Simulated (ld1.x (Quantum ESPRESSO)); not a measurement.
**Oxygen: generating and testing an RRKJ potential**

Do these settings give a usable potential? It is generated, then checked for transferability, scattering, ghosts and hardness.

The numbers are computed with ld1.x (Quantum ESPRESSO) 7.5 (PBEsol, scalar-relativistic, spin-unpolarised reference atom).

**1. Starting point**

The settings as typed:

| Item | Value |
| --- | --- |
| element | oxygen (O, Z = 8) |
| type | norm-conserving RRKJ (Kleinman–Bylander form) |
| frozen core | [He] |
| valence charge | 6 |
| reference configuration | 2s2 2p4 |
| partial waves | 2s (bound): rc 0.80 bohr; 3d channel at 0.2 Ry: rc 0.95 bohr; 2p (bound): rc 1.05 bohr |
| local potential | the p channel |
| core correction | a·sin(br)/r model core inside 0.65 bohr |

The nodes and maxima of the atom's own shells, from an earlier all-electron run, set the scale for the radii.

All-electron outer shells of the reference configuration (PBEsol, scalar-relativistic, ld1.x):

```json
{"shell": "1s", "level (eV)": "-512.77", "outermost node (bohr)": "–", "outermost maximum (bohr)": "0.13"}
{"shell": "2s", "level (eV)": "-23.81", "outermost node (bohr)": "0.28", "outermost maximum (bohr)": "0.87"}
{"shell": "2p", "level (eV)": "-8.97", "outermost node (bohr)": "–", "outermost maximum (bohr)": "0.82"}
```

**2. Generating the potential**

File O.in:

```
 &input
   title='O', zed=8., rel=1, dft='PBESOL', iswitch=3,
   config='[He] 2s2 2p4 3d-2',
   nld=3, rlderiv=1.15, eminld=-4.0, emaxld=5.0, deld=0.02
 /
 &inputp
   pseudotype=2, tm=.false., lloc=1,
   nlcc=.true., rcore=0.65,
   file_pseudopw='O.UPF', file_wfcaegen='ae.wfc', file_wfcncgen='nc.wfc', file_beta='beta', file_chi='chi'
 /
3
2S  1  0   2.00   0.00  0.80  0.80  0.0
3D  3  2  -2.00   0.20  0.95  0.95  0.0
2P  2  1   4.00   0.00  1.05  1.05  0.0
 &test
   configts(1)='2s2 2p4'
 /
```

Started as:

```console
$ ld1.x < O.in > O.out
```

The output, O.out (without the banner and most projector matrices):

```text
     Program LD1 v.7.5
     --------------------------- All-electron run ----------------------------

     O
     scalar relativistic calculation

     atomic number is  8.00
     dft =PBESOL   lsd =0 sic =0 latt =0  beta=0.20 tr2=1.0E-14
     Exchange-correlation= PBESOL
                           (   1   4  10   8   0   0   0)
     mesh =1095 r(mesh) =  99.04343 a.u. xmin = -7.00 dx = 0.01250
     1 Ry =  13.60569312 eV, c = 137.03599908

     n l     nl                  e(Ry)          e(Ha)          e(eV)
     1 0     1S 1( 2.00)       -37.6881       -18.8440      -512.7722
     2 0     2S 1( 2.00)        -1.7499        -0.8749       -23.8085
     2 1     2P 1( 4.00)        -0.6596        -0.3298        -8.9741

     final scf error:  7.2E-15 reached in  21 iterations

     Etot =    -149.497955 Ry,     -74.748978 Ha,   -2034.023303 eV

     Ekin =     149.220136 Ry,      74.610068 Ha,    2030.243383 eV
     Encl =    -355.466522 Ry,    -177.733261 Ha,   -4836.368412 eV
     Eh   =      72.766102 Ry,      36.383051 Ha,     990.033250 eV
     Exc  =     -16.017671 Ry,      -8.008836 Ha,    -217.931523 eV

     normalization and overlap integrals

     s(1S/1S) =  1.000000  <r> =   0.1999  <r2> =    0.0540  r(max) =   0.1298
     s(2S/2S) =  1.000000  <r> =   1.1424  <r2> =    1.5888  r(max) =   0.8677
     s(2P/2P) =  1.000000  <r> =   1.2653  <r2> =    2.1329  r(max) =   0.8151

     ------------------------ End of All-electron run ------------------------

     --------------------- Generating NC pseudopotential ---------------------

      Generating local pot.: lloc=1, matching radius rcloc =   1.0500

      Computing core charge for nlcc:

       r > 0.65 : true rho core
       r < 0.65 : rho core = a sin(br)/r    a=   0.44  b=   4.29

      Integrated core pseudo-charge :   0.08

      Wfc   2S  rcut= 0.795  Estimated cut-off energy=      193.73 Ry
      This function has    0 nodes for 0 < r <    0.795

      Wfc   3D  rcut= 0.947  Estimated cut-off energy=      246.23 Ry
      This function has    0 nodes for 0 < r <    0.947

     ------------------- End of pseudopotential generation -------------------

     [... the all-electron block is printed once more ...]


     Computing logarithmic derivative in   1.14950
     Computing logarithmic derivative in   1.14950
     Computing the partial wave expansion
     R is outside the sphere for l=    0 j= 0.00
       no projector for channel:   1
     R is outside the sphere for l=    2 j= 0.00

     ---------------------- Testing the pseudopotential ----------------------

     O
     scalar relativistic calculation

     atomic number is  8.00   valence charge is  6.00
     dft =PBESOL   lsd =0 sic =0 latt =0  beta=0.20 tr2=1.0E-14
     mesh =1095 r(mesh) =  99.04343 xmin = -7.00 dx = 0.01250

     n l     nl             e AE (Ry)        e PS (Ry)    De AE-PS (Ry)
     1 0     2S   1( 2.00)       -1.74989       -1.74991        0.00002
     2 1     2P   1( 4.00)       -0.65958       -0.65959        0.00001

     eps = 4.2E-15  iter = 22

     Etot =    -149.497955 Ry,     -74.748978 Ha,   -2034.023303 eV
     Etotps =   -31.556799 Ry,     -15.778400 Ha,    -429.352125 eV

     Ekin =      22.689712 Ry,      11.344856 Ha,     308.709259 eV
     Encl =     -78.047424 Ry,     -39.023712 Ha,   -1061.889301 eV
     Ehrt =      27.241795 Ry,      13.620897 Ha,     370.643500 eV
     Ecxc =      -6.532723 Ry,      -3.266361 Ha,     -88.882224 eV
     (Ecc =      -0.059967 Ry,      -0.029983 Ha,      -0.815892 eV)
     Epseu=       3.091841 Ry,       1.545921 Ha,      42.066641 eV

     ---------------------- End of pseudopotential test ----------------------
```

Wall time 0.66 s (1 thread of Neoverse-V2, shared host). This counts the later configuration tests of the new file too.

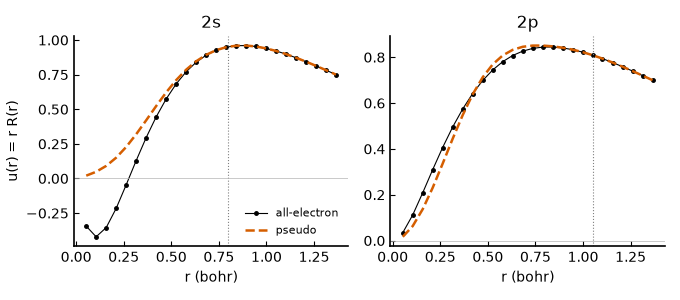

All-electron and pseudo partial waves (2s, 2p), with the matching radii dotted. The curves join 26 sampled radii.

**3. Configuration tests**

File O.test.in:

```
 &input
   title='O', zed=8., rel=1, dft='PBESOL', iswitch=2,
   config='[He] 2s2 2p4 3d-2'
 /
 &test
   file_pseudo='O.UPF', nconf=8,
   configts(1)='2s2 2p4',
   configts(2)='2s2 2p3',
   configts(3)='2s2 2p2',
   configts(4)='2s2 2p1',
   configts(5)='2s1 2p4',
   configts(6)='2s1 2p5',
   configts(7)='2s2 2p0',
   configts(8)='2s2 2p4.3'
 /
```

Started as:

```console
$ ld1.x < O.test.in > O.test.out
```

O.test.out, the pseudopotential blocks:

```text
     ---------------------- Testing the pseudopotential ----------------------

     O
     scalar relativistic calculation

     atomic number is  8.00   valence charge is  6.00
     dft =PBESOL   lsd =0 sic =0 latt =0  beta=0.20 tr2=1.0E-14
     mesh =1095 r(mesh) =  99.04343 xmin = -7.00 dx = 0.01250

     n l     nl             e AE (Ry)        e PS (Ry)    De AE-PS (Ry)
     1 0     2S   1( 2.00)       -1.74989       -1.74991        0.00002
     2 1     2P   1( 4.00)       -0.65958       -0.65959        0.00001

     eps = 3.4E-15  iter = 22

     Etot =    -149.497955 Ry,     -74.748978 Ha,   -2034.023303 eV
     Etotps =   -31.556799 Ry,     -15.778400 Ha,    -429.352128 eV

     Ekin =      22.689712 Ry,      11.344856 Ha,     308.709258 eV
     Encl =     -78.047424 Ry,     -39.023712 Ha,   -1061.889303 eV
     Ehrt =      27.241795 Ry,      13.620897 Ha,     370.643501 eV
     Ecxc =      -6.532723 Ry,      -3.266361 Ha,     -88.882224 eV
     (Ecc =      -0.059967 Ry,      -0.029983 Ha,      -0.815892 eV)
     Epseu=       3.091841 Ry,       1.545921 Ha,      42.066641 eV

     ---------------------- End of pseudopotential test ----------------------

     ---------------------- Testing the pseudopotential ----------------------

     O
     scalar relativistic calculation

     atomic number is  8.00   valence charge is  6.00
     dft =PBESOL   lsd =0 sic =0 latt =0  beta=0.20 tr2=1.0E-14
     mesh =1095 r(mesh) =  99.04343 xmin = -7.00 dx = 0.01250

     n l     nl             e AE (Ry)        e PS (Ry)    De AE-PS (Ry)
     1 0     2S   1( 2.00)       -2.90197       -2.90265        0.00067
     2 1     2P   1( 3.00)       -1.79058       -1.79061        0.00003

     eps = 8.2E-15  iter = 24

     Etot =    -148.295550 Ry,     -74.147775 Ha,   -2017.663744 eV
     Etotps =   -30.354235 Ry,     -15.177118 Ha,    -412.990411 eV
     dEtot_ae =       1.202405 Ry
     dEtot_ps =       1.202564 Ry,   Delta E=      -0.000159 Ry

     Ekin =      20.710998 Ry,      10.355499 Ha,     281.787478 eV
     Encl =     -69.557442 Ry,     -34.778721 Ha,    -946.377209 eV
     Ehrt =      20.724622 Ry,      10.362311 Ha,     281.972843 eV
     Ecxc =      -5.641115 Ry,      -2.820557 Ha,     -76.751275 eV
     (Ecc =      -0.059967 Ry,      -0.029983 Ha,      -0.815892 eV)
     Epseu=       3.408702 Ry,       1.704351 Ha,      46.377753 eV

     ---------------------- End of pseudopotential test ----------------------

     ---------------------- Testing the pseudopotential ----------------------

     O
     scalar relativistic calculation

     atomic number is  8.00   valence charge is  6.00
     dft =PBESOL   lsd =0 sic =0 latt =0  beta=0.20 tr2=1.0E-14
     mesh =1095 r(mesh) =  99.04343 xmin = -7.00 dx = 0.01250

     n l     nl             e AE (Ry)        e PS (Ry)    De AE-PS (Ry)
     1 0     2S   1( 2.00)       -4.27257       -4.27255       -0.00003
     2 1     2P   1( 2.00)       -3.16857       -3.16573       -0.00284

     eps = 7.4E-15  iter = 20

     Etot =    -145.834981 Ry,     -72.917491 Ha,   -1984.186004 eV
     Etotps =   -27.894544 Ry,     -13.947272 Ha,    -379.524607 eV
     dEtot_ae =       3.662974 Ry
     dEtot_ps =       3.662255 Ry,   Delta E=       0.000719 Ry

     Ekin =      17.216791 Ry,       8.608395 Ha,     234.246370 eV
     Encl =     -58.636703 Ry,     -29.318352 Ha,    -797.792994 eV
     Ehrt =      14.232302 Ry,       7.116151 Ha,     193.640331 eV
     Ecxc =      -4.548335 Ry,      -2.274168 Ha,     -61.883255 eV
     (Ecc =      -0.059967 Ry,      -0.029983 Ha,      -0.815892 eV)
     Epseu=       3.841402 Ry,       1.920701 Ha,      52.264940 eV

     ---------------------- End of pseudopotential test ----------------------

     ---------------------- Testing the pseudopotential ----------------------

     O
     scalar relativistic calculation

     atomic number is  8.00   valence charge is  6.00
     dft =PBESOL   lsd =0 sic =0 latt =0  beta=0.20 tr2=1.0E-14
     mesh =1095 r(mesh) =  99.04343 xmin = -7.00 dx = 0.01250

     n l     nl             e AE (Ry)        e PS (Ry)    De AE-PS (Ry)
     1 0     2S   1( 2.00)       -5.82339       -5.81734       -0.00605  !
     2 1     2P   1( 1.00)       -4.75965       -4.74463       -0.01503  !

     eps = 7.1E-15  iter = 14

     Etot =    -141.887600 Ry,     -70.943800 Ha,   -1930.479141 eV
     Etotps =   -23.954796 Ry,     -11.977398 Ha,    -325.921602 eV
     dEtot_ae =       7.610356 Ry
     dEtot_ps =       7.602003 Ry,   Delta E=       0.008352 Ry

     Ekin =      12.095201 Ry,       6.047601 Ha,     164.563596 eV
     Encl =     -45.510165 Ry,     -22.755083 Ha,    -619.197340 eV
     Ehrt =       8.424982 Ry,       4.212491 Ha,     114.627713 eV
     Ecxc =      -3.329890 Ry,      -1.664945 Ha,     -45.305465 eV
     (Ecc =      -0.059967 Ry,      -0.029983 Ha,      -0.815892 eV)
     Epseu=       4.365077 Ry,       2.182538 Ha,      59.389893 eV

     ---------------------- End of pseudopotential test ----------------------

     ---------------------- Testing the pseudopotential ----------------------

     O
     scalar relativistic calculation

     atomic number is  8.00   valence charge is  6.00
     dft =PBESOL   lsd =0 sic =0 latt =0  beta=0.20 tr2=1.0E-14
     mesh =1095 r(mesh) =  99.04343 xmin = -7.00 dx = 0.01250

     n l     nl             e AE (Ry)        e PS (Ry)    De AE-PS (Ry)
     1 0     2S   1( 1.00)       -2.91279       -2.91336        0.00057
     2 1     2P   1( 4.00)       -1.79903       -1.80000        0.00097

     eps = 1.6E-15  iter = 13

     Etot =    -147.182954 Ry,     -73.591477 Ha,   -2002.526110 eV
     Etotps =   -29.241532 Ry,     -14.620766 Ha,    -397.851312 eV
     dEtot_ae =       2.315001 Ry
     dEtot_ps =       2.315267 Ry,   Delta E=      -0.000266 Ry

     Ekin =      24.249310 Ry,      12.124655 Ha,     329.928669 eV
     Encl =     -70.230925 Ry,     -35.115463 Ha,    -955.540419 eV
     Ehrt =      20.667564 Ry,      10.333782 Ha,     281.196529 eV
     Ecxc =      -5.623125 Ry,      -2.811562 Ha,     -76.506509 eV
     (Ecc =      -0.059967 Ry,      -0.029983 Ha,      -0.815892 eV)
     Epseu=       1.695644 Ry,       0.847822 Ha,      23.070418 eV

     ---------------------- End of pseudopotential test ----------------------

     ---------------------- Testing the pseudopotential ----------------------

     O
     scalar relativistic calculation

     atomic number is  8.00   valence charge is  6.00
     dft =PBESOL   lsd =0 sic =0 latt =0  beta=0.20 tr2=1.0E-14
     mesh =1095 r(mesh) =  99.04343 xmin = -7.00 dx = 0.01250

     n l     nl             e AE (Ry)        e PS (Ry)    De AE-PS (Ry)
     1 0     2S   1( 1.00)       -1.78405       -1.78349       -0.00056
     2 1     2P   1( 5.00)       -0.69081       -0.69105        0.00023

     eps = 3.2E-15  iter = 13

     Etot =    -148.406165 Ry,     -74.203082 Ha,   -2019.168736 eV
     Etotps =   -30.465400 Ry,     -15.232700 Ha,    -414.502887 eV
     dEtot_ae =       1.091791 Ry
     dEtot_ps =       1.091399 Ry,   Delta E=       0.000391 Ry

     Ekin =      25.828862 Ry,      12.914431 Ha,     351.419569 eV
     Encl =     -78.389668 Ry,     -39.194834 Ha,   -1066.545760 eV
     Ehrt =      27.033789 Ry,      13.516894 Ha,     367.813437 eV
     Ecxc =      -6.486000 Ry,      -3.243000 Ha,     -88.246519 eV
     (Ecc =      -0.059967 Ry,      -0.029983 Ha,      -0.815892 eV)
     Epseu=       1.547616 Ry,       0.773808 Ha,      21.056387 eV

     ---------------------- End of pseudopotential test ----------------------

     ---------------------- Testing the pseudopotential ----------------------

     O
     scalar relativistic calculation

     atomic number is  8.00   valence charge is  6.00
     dft =PBESOL   lsd =0 sic =0 latt =0  beta=0.20 tr2=1.0E-14
     mesh =1095 r(mesh) =  99.04343 xmin = -7.00 dx = 0.01250

     n l     nl             e AE (Ry)        e PS (Ry)    De AE-PS (Ry)
     1 0     2S   1( 2.00)       -7.52500       -7.49932       -0.02568  !
     2 1     2P   1( 0.00)       -6.53515       -6.48443       -0.05072  !

     eps = 9.3E-15  iter = 17

     Etot =    -136.254310 Ry,     -68.127155 Ha,   -1853.834330 eV
     Etotps =   -18.351224 Ry,      -9.175612 Ha,    -249.681123 eV
     dEtot_ae =      13.243645 Ry
     dEtot_ps =      13.205575 Ry,   Delta E=       0.038070 Ry

     Ekin =       5.302894 Ry,       2.651447 Ha,      72.149550 eV
     Encl =     -30.368983 Ry,     -15.184492 Ha,    -413.191068 eV
     Ehrt =       3.834817 Ry,       1.917409 Ha,      52.175348 eV
     Ecxc =      -2.067048 Ry,      -1.033524 Ha,     -28.123622 eV
     (Ecc =      -0.059967 Ry,      -0.029983 Ha,      -0.815892 eV)
     Epseu=       4.947096 Ry,       2.473548 Ha,      67.308668 eV

     ---------------------- End of pseudopotential test ----------------------

     ---------------------- Testing the pseudopotential ----------------------

     O
     scalar relativistic calculation

     atomic number is  8.00   valence charge is  6.00
     dft =PBESOL   lsd =0 sic =0 latt =0  beta=0.20 tr2=1.0E-14
     mesh =1095 r(mesh) =  99.04343 xmin = -7.00 dx = 0.01250

     n l     nl             e AE (Ry)        e PS (Ry)    De AE-PS (Ry)
     1 0     2S   1( 2.00)       -1.45769       -1.45756       -0.00013
     2 1     2P   1( 4.30)       -0.37777       -0.37771       -0.00006

     eps = 6.9E-15  iter = 18

     Etot =    -149.652787 Ry,     -74.826394 Ha,   -2036.129901 eV
     Etotps =   -31.711634 Ry,     -15.855817 Ha,    -431.458759 eV
     dEtot_ae =      -0.154832 Ry
     dEtot_ps =      -0.154835 Ry,   Delta E=       0.000002 Ry

     Ekin =      23.007830 Ry,      11.503915 Ha,     313.037472 eV
     Encl =     -80.060406 Ry,     -40.030203 Ha,   -1089.277310 eV
     Ehrt =      29.062190 Ry,      14.531095 Ha,     395.411234 eV
     Ecxc =      -6.746304 Ry,      -3.373152 Ha,     -91.788145 eV
     (Ecc =      -0.059967 Ry,      -0.029983 Ha,      -0.815892 eV)
     Epseu=       3.025056 Ry,       1.512528 Ha,      41.157989 eV

     ---------------------- End of pseudopotential test ----------------------
```

Energies count from the reference configuration 2s2 2p4; the error is all-electron less pseudo.

```tsv
valence configuration	charge	ΔE all-electron (eV)	error AE − PS (meV)
2s2 2p3	+1	16.360	-2.2
2s2 2p2	+2	49.837	+9.8
2s2 2p1	+3	103.544	+114
2s1 2p4	+1	31.497	-3.6
2s1 2p5	0	14.855	+5.3
2s2 2p0	+4	180.189	+518
2s2 2p4.3	-0.3	-2.107	0.0
```

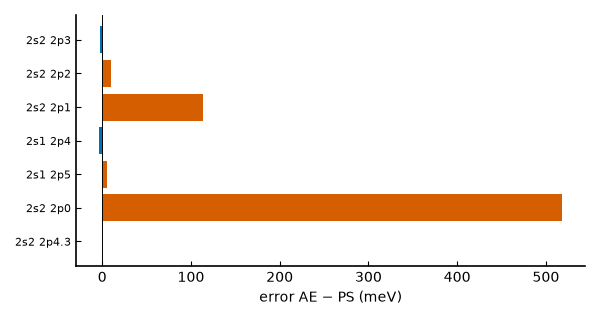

Error of the potential in each test configuration.

**4. Does it scatter like the atom?**

Taken from the files of the generation run. The phase is arctan(r·u′/u) with u = r·R, unwrapped, with energies in Ry. A pole is an energy at which the radial function vanishes at the test radius. The pseudo phase is shifted by a multiple of π to meet the all-electron one at the reference energy. Levels narrower than the energy grid can be missing from the poles. The last column is the largest difference on the grid between −1 and +1 Ry.

| channel | radius (bohr) | reference (Ry) | poles AE | poles PS | window around the reference with phases within 0.05 rad (Ry) | largest difference near zero (rad) |
| --- | --- | --- | --- | --- | --- | --- |
| s | 1.15 | -1.75 | 3.77 | 3.78 | the whole range | 0.000 |
| p | 1.15 | -0.66 | 3.38 | 3.50 | the whole range | 0.003 |
| d | 1.15 | 0.20 | none | none | the whole range | 0.000 |

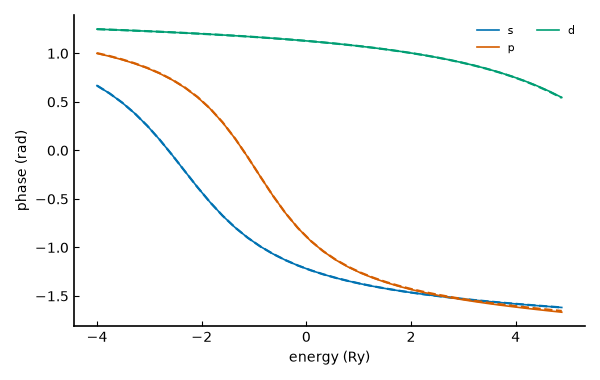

All-electron (solid) and pseudo (dashed) phases against energy.

**5. Cutoff and ghost test in a Bessel basis**

A separate test, outside the generator: the pseudo-atom's Hamiltonian at the reference potential is diagonalised in spherical Bessel functions j_l(qr) that vanish at 20 bohr, with q² up to the cutoff.

All-electron valence levels (Ry): 2s -1.7499, 2p -0.6596. The lowest levels of each channel (Ry) by cutoff; the last column sums, over occupied levels, occupation times the distance from the level at 400 Ry. A positive value at high cutoff is not a bound level.

| cutoff (Ry) | s #1 | d #1 | p #1 | f #1 | Σ f·Δε (mRy) |
| --- | --- | --- | --- | --- | --- |
| 8 | -1.4721 | 0.0794 | -0.0488 | 0.1207 | 2999.0 |
| 15 | -1.4811 | 0.0794 | -0.1734 | 0.1207 | 2482.5 |
| 30 | -1.5672 | 0.0794 | -0.3925 | 0.1207 | 1433.8 |
| 45 | -1.6526 | 0.0794 | -0.5402 | 0.1207 | 672.3 |
| 70 | -1.7210 | 0.0794 | -0.6353 | 0.1207 | 155.0 |
| 100 | -1.7432 | 0.0794 | -0.6583 | 0.1207 | 18.8 |
| 120 | -1.7476 | 0.0794 | -0.6592 | 0.1207 | 6.0 |
| 160 | -1.7497 | 0.0794 | -0.6594 | 0.1207 | 1.3 |
| 180 | -1.7499 | 0.0794 | -0.6595 | 0.1207 | 0.6 |
| 230 | -1.7499 | 0.0794 | -0.6596 | 0.1207 | 0.1 |
| 400 | -1.7499 | 0.0794 | -0.6596 | 0.1207 | 0.0 |

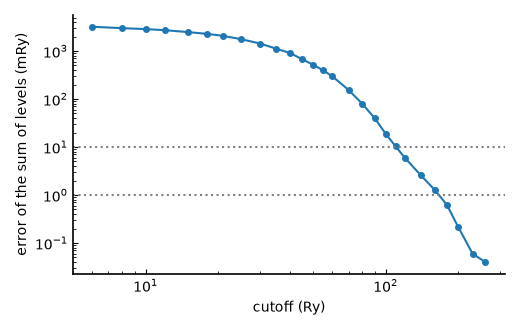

Occupation-weighted error of the valence levels against the cutoff; the dotted lines mark 10 and 1 mRy.

The sum stays within 10 mRy from 120 Ry and within 1 mRy from 180 Ry. The sum leaves out empty levels, which can need more. Ghost test: no level below the all-electron spectrum of its channel (s, d, p, f tested).

**6. Outcome**

| quantity | value |
| --- | --- |
| cutoffs for 10 and 1 mRy, occupied levels | 120 Ry and 180 Ry |
| bound ghosts | none found |
| largest test error (AE − PS) | +518 meV, for 2s2 2p0 |
| largest phase difference near zero energy, channels read | 0.003 rad |

The worst unpolarised test, 2s2 2p0, is off by 518 meV on 180.2 eV; by total energies transferability rates as fair for so large an energy. That test lies far up in energy; among those under 40 eV, nearer to bonding, the largest error is 5.3 meV. By its cutoff, 120 Ry for the looser tolerance, it is hard. The slowest occupied level is 2s: taken alone it needs 140 Ry to come within 1 mRy, against 110 Ry for 2p. The Bessel-basis test finds no level below the valence levels. Near zero energy the phases of the channels with partial waves agree within 0.003 rad.
